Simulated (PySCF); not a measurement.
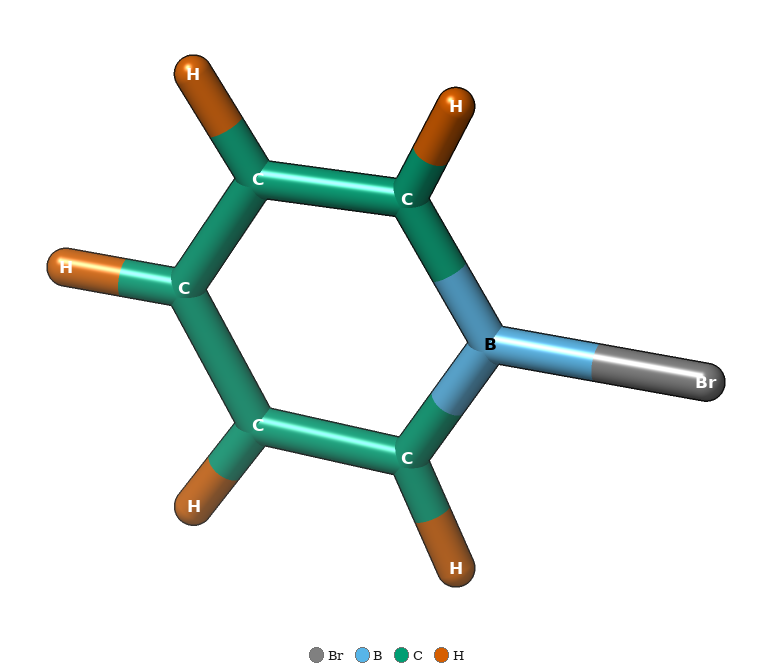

Charge −1, singlet. Computed geometry: GFN2-xTB optimisation. No frequency run is at hand to confirm it as a minimum. Properties computed with ωB97X-D/def2-SVPD, gas phase (PySCF 2.14.0).

What does the calculation give?

The species is C₅H₅BBr⁻ (`Br[b-]1ccccc1`).
- HOMO energy (Kohn–Sham orbital): −2.77 eV
- mean static polarisability: 107.2 bohr³

The geometry is semi-empirical. Around B, Br such bond lengths and angles can be off by a tenth of an ångström or more and by several degrees, and values that hang on the shape move with them.

Run time: the TDDFT wB97X-D/def2-SVPD run behind this (12 atoms in its input) took 39 s on one thread of Arm Neoverse V1, with a peak memory of 0.85 GiB. The host was shared with other jobs, which can slow a run.
